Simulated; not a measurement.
## LiBr (001) on SrNbO3(001): work function and capacitance

Aim: how a film of LiBr (001) changes the work function of SrNbO3(001), and how thick it looks to a field.

Method: plane-wave DFT, PBE-D3(BJ), built-in PAW.

## Step 1: The structure

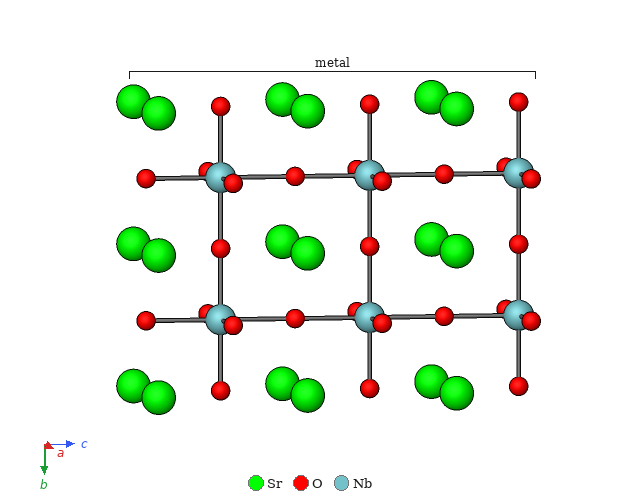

Start, viewed from the side, with the c axis across the page; strontium green, oxygen red, niobium teal. 1×2×1 cells are drawn. Some periodic images of atoms are drawn too.

The cell holds 15 atoms: 3 Sr, 9 O and 3 Nb. Cell: a = 3.889 Å, b = 3.889 Å, c = 28.320 Å, α = 90.0°, β = 90.0°, γ = 90.0°. Vacuum lies along c.

## Step 2: The bare metal

The metal alone, strained to the film's lattice, gives the work function from which the change is counted. The dipole correction removes the false field that a one-sided slab makes across the periodic vacuum, so each face gets a flat vacuum level of its own.

Input file input.yaml:

```yaml
crystal:
  lattice:
    - [3.8890873, 0.0, 0.0]
    - [0.0, 3.8890873, 0.0]
    - [0.0, 0.0, 28.3197398802]
  atoms:
    - { symbol: Sr, position: [0.0, 0.0, 0.3177995292] }
    - { symbol: O, position: [0.5, 0.5, 0.3177995292] }
    - { symbol: Nb, position: [0.5, 0.5, 0.3906797175] }
    - { symbol: O, position: [0.0, 0.5, 0.3906797175] }
    - { symbol: O, position: [0.5, 0.0, 0.3906797175] }
    - { symbol: Sr, position: [0.0, 0.0, 0.4635599058] }
    - { symbol: O, position: [0.5, 0.5, 0.4635599058] }
    - { symbol: Nb, position: [0.5, 0.5, 0.5364400942] }
    - { symbol: O, position: [0.0, 0.5, 0.5364400942] }
    - { symbol: O, position: [0.5, 0.0, 0.5364400942] }
    - { symbol: Sr, position: [0.0, 0.0, 0.6093202825] }
    - { symbol: O, position: [0.5, 0.5, 0.6093202825] }
    - { symbol: Nb, position: [0.5, 0.5, 0.6822004708] }
    - { symbol: O, position: [0.0, 0.5, 0.6822004708] }
    - { symbol: O, position: [0.5, 0.0, 0.6822004708] }
kpoints:
  mp_grid: { grid: [10, 10, 1] }
hamiltonian:
  xc: pbe
  dispersion: d3bj
scf:
  occupations: { method: fermi_dirac, width: 0.1 }
  convergence: { dr2_threshold: 1.0e-09 }
efield:
  axis: 3
  dipole_correction: true
  ramp_position: 0.97
  ramp_width: 0.06
relax:
  f_tol: 0.01
  max_steps: 90
  constraints: [{ sites: [0, 1, 2, 3, 4, 5, 6] }]
output:
  write_potential: true
  write_density: true
  volumetric_format: npy
```

Run with:

```console
dft run input.yaml --threads 4 --pin off --max-ram 12288MiB --backend cpu --events-out ev --progress --plain --runs-dir out
```

Numbers of over 12 decimals in the logs are rounded to 6 here.

The program printed:

```text
Engine: dft, aarch64-unknown-linux-gnu
Pseudopotentials: kind: paw
Pseudopotential: Sr, paw, valence charge 10, recommended cutoff 420 eV (normal), Sr.paw
Pseudopotential: O, paw, valence charge 6, recommended cutoff 420 eV (normal), O.paw
Pseudopotential: Nb, paw, valence charge 13, recommended cutoff 420 eV (normal), Nb.paw
Functional definition: PBE
  parameter kappa = 0.804
  parameter beta = 0.066725
  exchange = pbe_x(kappa = kappa, mu = beta*pi^2/3)
  correlation = pbe_c(beta = beta)
Crystal: 15 atoms, lattice volume = 428.336 Å³
Basis set: ecut = 420 eV, 8463 PW (Γ), exchange–correlation on 54×54×384 points (8 copies of the dense FFT grid, shifted against one another)
Bands: 77, of which v1, the nominal top of the filled ones, is band 62 counted from 1 (61 counted from 0)
Symmetry: 8 space group operations
Space group: P4mm (ITA 99), of the structure as read, at distance tolerance 7.5e-5 Å
k-points: 21 of 100
Non-local potential: Sr, projectors of the file, l = 0: 3, l = 1: 2, l = 2: 2
Non-local potential: O, projectors of the file, l = 0: 2, l = 1: 2, l = 2: 1
Non-local potential: Nb, projectors of the file, l = 0: 3, l = 1: 2, l = 2: 2, l = 3: 1
PAW form: soft (Blöchl's): semilocal exchange-correlation on the pseudo side does not see the compensation charge
PAW one-centre angular grid: Sr, 110 points (default); XC on 64 Gauss nodes
PAW one-centre angular grid: O, 110 points (default); XC on 64 Gauss nodes
PAW one-centre angular grid: Nb, 590 points (default); XC on 64 Gauss nodes
Initial density: superposition of atomic densities (neutral atoms: chi_scale 0, normalization atom), corrected by the library's trained network
Initial wavefunctions: pseudopotential atomic-orbital guess
Functional: x = pbe(κ = 0.804, μ = 0.219515), c = pbe(β = 0.066725)
SCF iter   1: F=—  HF=-29417.073169 eV  |F-HF|=—  |Δ(HF+E_count)|=         —  Δρ=7.19e-3  dr2=4.71e0  ethr=1.77e-3  p=-0.109 e·Å  D=-4.59e-2 V/Å  ΔV_dip=1.30 eV  dr2_dipole=2.76e0  V_vac-E_F(+/−)=3.29/1.99 eV  ⟨swp⟩=14.1  Hψ=10340  notcnv=0
efield: sawtooth ramp at fractional position 0.9700 (set: `efield.ramp_position`, or a place that a band, a saddle search or an elastic batch's reference lends), width 0.0600; the density the first Hamiltonian is built on has a dipole p = -0.109 e·Å; the dipole correction subtracts the counter field D = -4.59e-2 V/Å, which shifts the + side's vacuum level by +1.30 eV against the − side's; the planar-averaged density in the ramp window peaks in size at 2.5e-5 e/Å³
preconditioner: auto → LDOS  [metal: Δε(μ)=0.016 eV  Ē_g=12.919 eV  σ=0.100 eV  W_gap=0.04  n_scr=70 (ndim 8)  ℏωp=17.3 eV  f_vac=0.524  D(μ)=5.56/eV (n_scr^D=12)  β→1.0]
SCF iter   2: F=—  HF=-29416.952702 eV  |F-HF|=—  |Δ(HF+E_count)|=   1.20e-1  Δρ=2.88e-3  dr2=1.73e-1  ethr=1.77e-3  p=0.036 e·Å  D=1.54e-2 V/Å  ΔV_dip=-0.44 eV  dr2_dipole=5.22e-2  V_vac-E_F(+/−)=1.77/2.21 eV  ⟨swp⟩=4.4  Hψ=2521  notcnv=0  defer=15
SCF iter   3: F=—  HF=-29416.945585 eV  |F-HF|=—  |Δ(HF+E_count)|=   7.12e-3  Δρ=1.29e-3  dr2=3.27e-2  ethr=1.40e-4  p=0.004 e·Å  D=1.81e-3 V/Å  ΔV_dip=-0.05 eV  dr2_dipole=1.64e-2  V_vac-E_F(+/−)=2.16/2.21 eV  ⟨swp⟩=4.1  Hψ=3043  notcnv=0  defer=13
SCF iter   4: F=—  HF=-29416.943148 eV  |F-HF|=—  |Δ(HF+E_count)|=   2.44e-3  Δρ=3.12e-4  dr2=2.74e-3  ethr=2.66e-5  p=0.012 e·Å  D=4.97e-3 V/Å  ΔV_dip=-0.14 eV  dr2_dipole=1.10e-3  V_vac-E_F(+/−)=2.09/2.23 eV  ⟨swp⟩=2.2  Hψ=2455  notcnv=0  defer=10
SCF iter   5: F=—  HF=-29416.943250 eV  |F-HF|=—  |Δ(HF+E_count)|=   1.02e-4  Δρ=2.38e-4  dr2=2.86e-4  ethr=2.23e-6  p=0.016 e·Å  D=6.62e-3 V/Å  ΔV_dip=-0.19 eV  dr2_dipole=3.14e-5  V_vac-E_F(+/−)=2.05/2.24 eV  ⟨swp⟩=2.0  Hψ=2207  notcnv=0  defer=10
SCF iter   6: F=—  HF=-29416.943253 eV  |F-HF|=—  |Δ(HF+E_count)|=   3.76e-6  Δρ=5.46e-5  dr2=4.22e-5  ethr=2.33e-7  p=0.016 e·Å  D=6.74e-3 V/Å  ΔV_dip=-0.19 eV  dr2_dipole=3.16e-6  V_vac-E_F(+/−)=2.06/2.25 eV  ⟨swp⟩=2.1  Hψ=2526  notcnv=0  defer=10
SCF iter   7: F=—  HF=-29416.945145 eV  |F-HF|=—  |Δ(HF+E_count)|=   1.89e-3  Δρ=3.70e-5  dr2=1.08e-5  ethr=3.43e-8  p=0.017 e·Å  D=6.99e-3 V/Å  ΔV_dip=-0.20 eV  dr2_dipole=5.35e-7  V_vac-E_F(+/−)=2.06/2.26 eV  ⟨swp⟩=2.3  Hψ=2961  notcnv=0  defer=10
SCF iter   8: F=—  HF=-29416.944678 eV  |F-HF|=—  |Δ(HF+E_count)|=   4.66e-4  Δρ=2.37e-5  dr2=3.11e-6  ethr=8.80e-9  p=0.017 e·Å  D=7.30e-3 V/Å  ΔV_dip=-0.21 eV  dr2_dipole=3.20e-7  V_vac-E_F(+/−)=2.06/2.27 eV  ⟨swp⟩=2.6  Hψ=2635  notcnv=0  defer=11
SCF iter   9: F=—  HF=-29416.944680 eV  |F-HF|=—  |Δ(HF+E_count)|=   1.06e-6  Δρ=1.08e-5  dr2=1.36e-6  ethr=2.53e-9  p=0.018 e·Å  D=7.50e-3 V/Å  ΔV_dip=-0.21 eV  dr2_dipole=2.91e-8  V_vac-E_F(+/−)=2.06/2.27 eV  ⟨swp⟩=2.7  Hψ=2649  notcnv=0  defer=11
SCF iter  10: F=—  HF=-29416.944680 eV  |F-HF|=—  |Δ(HF+E_count)|=   2.02e-7  Δρ=3.54e-6  dr2=2.42e-7  ethr=1.10e-9  p=0.018 e·Å  D=7.57e-3 V/Å  ΔV_dip=-0.21 eV  dr2_dipole=6.47e-9  V_vac-E_F(+/−)=2.06/2.27 eV  ⟨swp⟩=2.3  Hψ=2191  notcnv=0  defer=11
SCF iter  11: F=—  HF=-29416.944680 eV  |F-HF|=—  |Δ(HF+E_count)|=   3.00e-8  Δρ=1.65e-6  dr2=1.50e-8  ethr=1.97e-10  p=0.018 e·Å  D=7.61e-3 V/Å  ΔV_dip=-0.22 eV  dr2_dipole=7.89e-11  V_vac-E_F(+/−)=2.06/2.27 eV  ⟨swp⟩=2.5  Hψ=2211  notcnv=0  defer=11
SCF iter  12: F=—  HF=-29416.944680 eV  |F-HF|=—  |Δ(HF+E_count)|=   6.76e-9  Δρ=4.56e-7  dr2=1.04e-9  ethr=1.22e-11  p=0.018 e·Å  D=7.61e-3 V/Å  ΔV_dip=-0.22 eV  dr2_dipole=1.02e-10  V_vac-E_F(+/−)=2.06/2.27 eV  ⟨swp⟩=2.6  Hψ=2744  notcnv=0  defer=11
SCF iter  13: F=-29416.944680 eV  HF=-29416.944680 eV  |F-HF|=8.04e-10  |Δ(HF+E_count)|=   4.68e-9  Δρ=1.69e-7  dr2=1.86e-10  ethr=1.00e-12  p=0.018 e·Å  D=7.61e-3 V/Å  ΔV_dip=-0.22 eV  dr2_dipole=5.23e-12  V_vac-E_F(+/−)=2.06/2.27 eV  ⟨swp⟩=9.4  Hψ=10380  notcnv=0
WARN: efield: at this solve's end the planar-averaged density reaches 1.41e-5 e/Å³ inside the ramp window [0.9347, 0.0653] (bound 1e-5 e/Å³); by the running means of the window's planes the mean density over a ramp is at most 1.32e-5 e/Å³, which is held to the bound (the quickstart, § The vacuum guard, A window that rings); the window's nearer edge stands 7.15 Å from this solve's nearest atom along the axis. Its work [...]
SCF 1 converged in 13 iterations: F = -29416.944680 eV  dr2 = 1.86e-10
  greatest PAW one-centre occupation: 0.999 electrons in one spin orbital (limit 2), on the Nb atom at site 2 (counted from 0), in its partial waves of l = 0
[...]
efield: sawtooth ramp at fractional position 0.9700 (set: `efield.ramp_position`, or a place that a band, a saddle search or an elastic batch's reference lends), width 0.0600; the density the first Hamiltonian is built on has a dipole p = 0.026 e·Å; the dipole correction subtracts the counter field D = 1.09e-2 V/Å, which shifts the + side's vacuum level by -0.31 eV against the − side's; the planar-averaged density in the ramp window peaks in size at 1.3e-5 e/Å³
preconditioner: auto → LDOS  [metal: Δε(μ)=0.019 eV  Ē_g=12.959 eV  σ=0.100 eV  W_gap=0.05  n_scr=70 (ndim 8)  ℏωp=17.3 eV  f_vac=0.529  D(μ)=5.72/eV (n_scr^D=14)  β→1.0]
SCF iter   2: F=—  HF=-29417.040887 eV  |F-HF|=—  |Δ(HF+E_count)|=   3.28e-4  Δρ=2.42e-4  dr2=4.95e-4  ethr=1.56e-6  p=0.024 e·Å  D=1.01e-2 V/Å  ΔV_dip=-0.29 eV  dr2_dipole=1.44e-4  V_vac-E_F(+/−)=2.00/2.28 eV  ⟨swp⟩=2.0  Hψ=2560  notcnv=0  defer=14
SCF iter   3: F=—  HF=-29417.040831 eV  |F-HF|=—  |Δ(HF+E_count)|=   5.57e-5  Δρ=6.78e-5  dr2=7.96e-5  ethr=4.02e-7  p=0.024 e·Å  D=1.03e-2 V/Å  ΔV_dip=-0.29 eV  dr2_dipole=1.95e-5  V_vac-E_F(+/−)=1.99/2.28 eV  ⟨swp⟩=2.0  Hψ=2725  notcnv=0  defer=14
SCF iter   4: F=—  HF=-29417.042826 eV  |F-HF|=—  |Δ(HF+E_count)|=   1.99e-3  Δρ=3.78e-5  dr2=1.16e-5  ethr=6.47e-8  p=0.024 e·Å  D=1.02e-2 V/Å  ΔV_dip=-0.29 eV  dr2_dipole=2.30e-6  V_vac-E_F(+/−)=1.99/2.28 eV  ⟨swp⟩=2.3  Hψ=2807  notcnv=0  defer=14
SCF iter   5: F=—  HF=-29417.042811 eV  |F-HF|=—  |Δ(HF+E_count)|=   1.58e-5  Δρ=1.03e-5  dr2=5.94e-7  ethr=9.42e-9  p=0.024 e·Å  D=1.01e-2 V/Å  ΔV_dip=-0.29 eV  dr2_dipole=2.77e-8  V_vac-E_F(+/−)=1.99/2.28 eV  ⟨swp⟩=2.0  Hψ=2727  notcnv=0  defer=14
SCF iter   6: F=—  HF=-29417.042347 eV  |F-HF|=—  |Δ(HF+E_count)|=   4.64e-4  Δρ=4.77e-6  dr2=9.67e-8  ethr=4.83e-10  p=0.024 e·Å  D=1.01e-2 V/Å  ΔV_dip=-0.29 eV  dr2_dipole=1.83e-9  V_vac-E_F(+/−)=2.00/2.28 eV  ⟨swp⟩=2.3  Hψ=2568  notcnv=0  defer=14
SCF iter   7: F=—  HF=-29417.042347 eV  |F-HF|=—  |Δ(HF+E_count)|=   1.37e-8  Δρ=9.99e-7  dr2=7.30e-9  ethr=7.87e-11  p=0.024 e·Å  D=1.01e-2 V/Å  ΔV_dip=-0.29 eV  dr2_dipole=1.53e-9  V_vac-E_F(+/−)=2.00/2.28 eV  ⟨swp⟩=2.2  Hψ=2553  notcnv=0  defer=14
SCF iter   8: F=-29417.042347 eV  HF=-29417.042347 eV  |F-HF|=1.31e-9  |Δ(HF+E_count)|=   3.63e-9  Δρ=3.72e-7  dr2=9.85e-10  ethr=1.00e-12  p=0.024 e·Å  D=1.01e-2 V/Å  ΔV_dip=-0.29 eV  dr2_dipole=8.96e-12  V_vac-E_F(+/−)=2.00/2.28 eV  ⟨swp⟩=10.3  Hψ=11351  notcnv=0
WARN: efield: at this solve's end the planar-averaged density reaches 1.27e-5 e/Å³ inside the ramp window [0.9347, 0.0653] (bound 1e-5 e/Å³); the window's nearer edge stands 7.15 Å from this solve's nearest atom along the axis. Its work functions, free energy, forces, stress, dipole, levels and responses can be off, and this figure does not tell by how much. A short vacuum, a low `basis.ecutwfc` or `basis.ecutrho_ratio` and negative occupations (`scf.occupations.method`) can put density there. See the manual's quickstart, § The vacuum guard
SCF 5 converged in 8 iterations: F = -29417.042347 eV  dr2 = 9.85e-10
relax step   5: F+E_penalty+E_count = -29417.04234698 eV  Δ(F+E_penalty+E_count) = -5.120e-4 eV  max|allowed force component| = 5.481e-3 eV/Å  Δτ_max = 0.0065 Å  (8 SCF iters, accepted)
NSCF: frozen V_eff on 21 k-points
the band table was solved once a step of the walk had ended and its energy, with any forces and stress, was formed, with the checks that follow a solve (8864 applications of the Hamiltonian). They found nothing against the state; the energy, forces and stress were not computed again (output.eigenvalues in the input reference)
WARN: The output density's exchange-correlation potential varies sharply where the density is thin. Do not read a vacuum level from v_tot or v_xc, or from such a field of the output density. On a cell that repeats whose density bears no net charge and no dipole along the vacuum's axis use v_es (v_loc + v_h of the components); under efield.dipole_correction with no amplitude use v_es + v_field, which holds any externa [...]
SCF converged after 8 iterations
Free energy (F): -29417.042347 eV
Harris-Foulkes:  -29417.042347 eV  (|F-HF|=1.31e-9)
Internal energy: -29416.866217 eV  (E = F + TS)
E sigma→0 (E₀):  -29416.954282 eV
Entropy (-TS):   -0.176130 eV (-11.742 meV/atom)
Fermi energy:    5.161689 eV
Dipole field:    D = 0.010097 V/Å  (p = 0.023900 e·Å, saw-weighted, corrected)
Work function:   Φ+ = 1.9956 eV   Φ− = 2.2815 eV
Levels:          The Fermi level and band energies are counted from a zero that moves with the ramp; work functions are not
Vacuum region:   at the solve's end the planar-averaged density reaches 1.27e-5 e/Å³ inside the ramp window [0.9347, 0.0653] (bound 1e-5 e/Å³)
--- Per-component energies (eV) ---
  E_band       = -1533.628260
  E_kinetic    = 3523.466183
  E_local      = -145584.936474  (includes V_loc(G=0)·N_el)
  E_nonlocal   = 1388.628853
  E_hartree    = 70945.440854
  E_xc         = -1721.703478
  E_vxc        = -1986.991884  (∫ρ·V_xc dr)
  E_paw        = -18725.553317  (= ΣΔE_a)
  E_vpaw       = -764.427547  (= ΣTr[D̂ρ^β])
  E_aug_tail   = 0.022048  (compensation charges beyond the density's cutoff)
  E_efield     = 0.000121  (sawtooth field / dipole correction)
  E_vefield    = -0.267453  (∫n·V_field dr)
  E_ewald      = 60761.145829
  E_disp       = -3.376836  (pairwise vdW)
  E_smearing   = -0.176130  (= −TS)
  E_closure    = -0.000000  (closes the sum)
  Σ components = -29417.042347   (vs F -29417.042347, Δ=0.00e0)
--- Forces (eV/Å), atoms counted from 1 ---
  atom   1  Sr     0.00000000     0.00000000     0.39413288
  atom   2  O     -0.00000000     0.00000000    -0.12239542
  atom   3  Nb    -0.00000000    -0.00000000    -0.65976079
  atom   4  O      0.00000000    -0.00000000     0.13786384
  atom   5  O      0.00000000     0.00000000     0.13786384
  atom   6  Sr     0.00000000    -0.00000000     0.09870771
  atom   7  O      0.00000000    -0.00000000     0.00244802
  atom   8  Nb    -0.00000000     0.00000000    -0.00174387
  atom   9  O      0.00000000    -0.00000000     0.00548083
  atom  10  O     -0.00000000     0.00000000     0.00548083
  atom  11  Sr    -0.00000000     0.00000000    -0.00008212
  atom  12  O      0.00000000     0.00000000     0.00509529
  atom  13  Nb     0.00000000     0.00000000     0.00014586
  atom  14  O      0.00000000     0.00000000    -0.00162667
  atom  15  O     -0.00000000    -0.00000000    -0.00162667
  max |Σ_I F_I| component: 1.64e-5 eV/Å
--- Band table (eV; the first three rows and the last of 21) ---
  k-point 0: bands = [... 58 lower, 1.2841, 1.2841, 3.9931, 4.1183, 4.1183, 4.1424, 4.4156, 4.9538, ... 11 higher]
  k-point 1: bands = [... 58 lower, 1.1769, 1.2213, 4.1354, 4.3097, 4.3673, 4.4444, 4.7249, 5.0226, ... 11 higher]
  k-point 2: bands = [... 58 lower, 1.0572, 1.2525, 4.2046, 5.0197, 5.0533, 5.0560, 5.2076, 5.3062, ... 11 higher]
  k-point 20: bands = [... 58 lower, 1.4531, 2.0077, 6.8391, 7.0540, 7.0540, 7.1997, 7.1997, 7.4372, ... 11 higher]
--- Relaxed structure (5 steps of the walk, 5 accepted, 0 SCFs on fresh bases) ---
  F+E_penalty+E_count = -29417.04234698 eV   max|allowed force component| = 5.481e-3 eV/Å
  atoms:
    - { symbol: Sr, position: [0.0, 0.0, 0.317800] }
    - { symbol: O, position: [0.5, 0.5, 0.317800] }
    - { symbol: Nb, position: [0.5, 0.5, 0.390680] }
    - { symbol: O, position: [0.0, 0.5, 0.390680] }
    - { symbol: O, position: [0.5, 0.0, 0.390680] }
    - { symbol: Sr, position: [0.0, 0.0, 0.463560] }
    - { symbol: O, position: [0.5, 0.5, 0.463560] }
    - { symbol: Nb, position: [0.5, 0.5, 0.536067] }
    - { symbol: O, position: [-3.04831237883059e-19, 0.5, 0.536225] }
    - { symbol: O, position: [0.5, 0, 0.536225] }
    - { symbol: Sr, position: [3.0696684845499545e-18, 0, 0.611490] }
    - { symbol: O, position: [0.5, 0.5, 0.609004] }
    - { symbol: Nb, position: [0.5, 0.5, 0.678615] }
    - { symbol: O, position: [-1.5823690761236183e-18, 0.5, 0.681082] }
    - { symbol: O, position: [0.5, 0.0, 0.681082] }
```

It took 1.8 min on 4 threads of Arm Neoverse V1, shared host; peak memory 1.3 GiB.

This run has no spin polarisation although its electron count is odd.

The steps of the relaxation:

```tsv
step	energy less that of the first step (eV)	largest force component (eV/Å)
1	0.0000	1.8090
2	-0.0597	0.5711
3	-0.0957	0.0953
4	-0.0972	0.0761
5	-0.0977	0.0055
```

The run keeps the 8 symmetry operations that it works with, so distortions that break them were not tested.

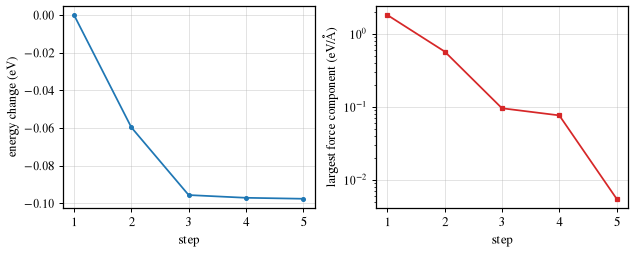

Energy and largest force along the relaxation.

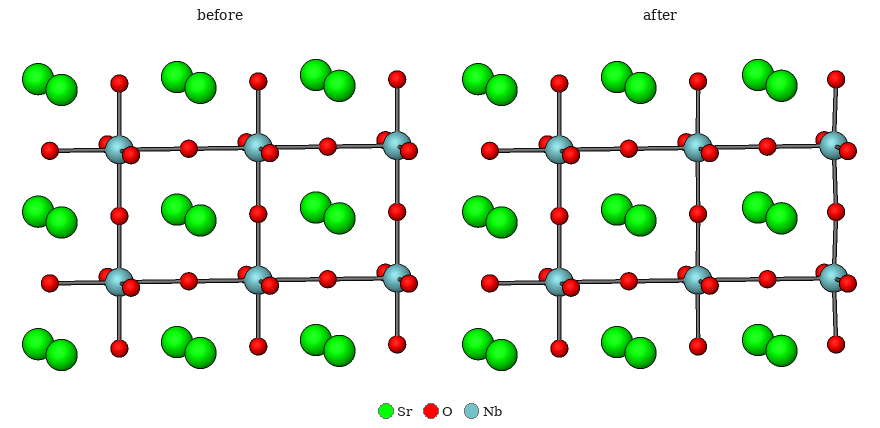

The structure before and after the relaxation, drawn at the same scale.

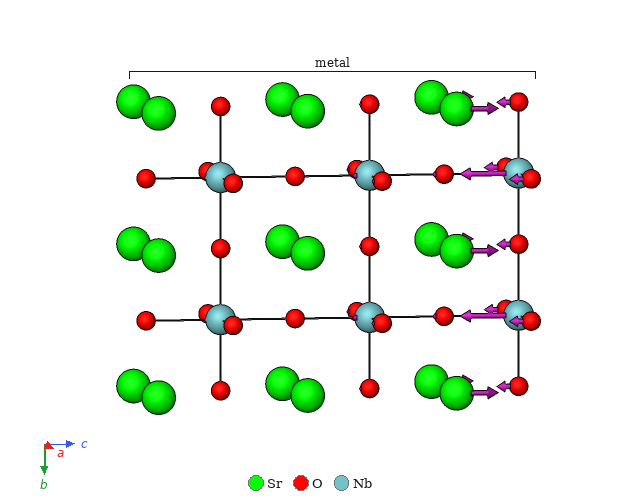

Displacements in the relaxation, exaggerated; the longest in the cell stands for 0.10 Å. 1×2×1 cells are drawn. Some periodic images of atoms are drawn too.

The atoms that moved most (Å):

```tsv
atom	dx	dy	dz	length
Nb13	0.000	0.000	-0.102	0.102
Sr11	0.000	0.000	0.061	0.061
O15	0.000	0.000	-0.032	0.032
O14	0.000	0.000	-0.032	0.032
Nb8	0.000	0.000	-0.011	0.011
O12	0.000	0.000	-0.009	0.009
O10	0.000	0.000	-0.006	0.006
O9	0.000	0.000	-0.006	0.006
```

Numbers from this step:

| Item | Value |
| --- | --- |
| energy at zero smearing | -29416.9543 eV |
| work function, upper face | 1.996 eV |
| work function, lower face | 2.282 eV |
| dipole along the normal | 0.02390 e·Å |
| step between the vacuum levels | -0.2859 eV |

Running mean over 4.128 and then 2.75 Å of the planar mean; the ramp of the sawtooth is left out. The electron's electrostatic potential energy less the Fermi level by z:

```tsv
z (Å)	electron's electrostatic potential energy less the Fermi level (eV)
4	2.18
6	0.729
8	-4.55
10	-9.59
12	-10.6
14	-10.6
16	-10.6
18	-10.1
20	-5.28
22	0.442
24	1.98
```

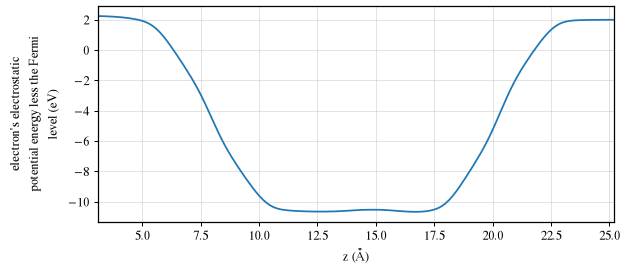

Electron's electrostatic potential energy less the Fermi level against z.

The relaxation took 5 steps and lowered the energy by 0.098 eV; the largest force on the free atoms ends at 0.0055 eV/Å.

The work function of the upper face is 2.00 eV.

(Continued in part 2 of 5.)

[Logs are printed without paths, hosts, clocks, repeated set-up lines and the standing remarks that a program may print on its own settings, such as how far it seeks lower states.]

[Hosts, paths, dates, database ids (printed as entryN), source tags and the programs' standing remarks are cut or masked in the printed files.]

[Maps of the electrostatic potential energy from the program leave out the sawtooth potential of an applied field or a dipole correction, so their vacuum need not be flat; planar profiles and work functions include it.]
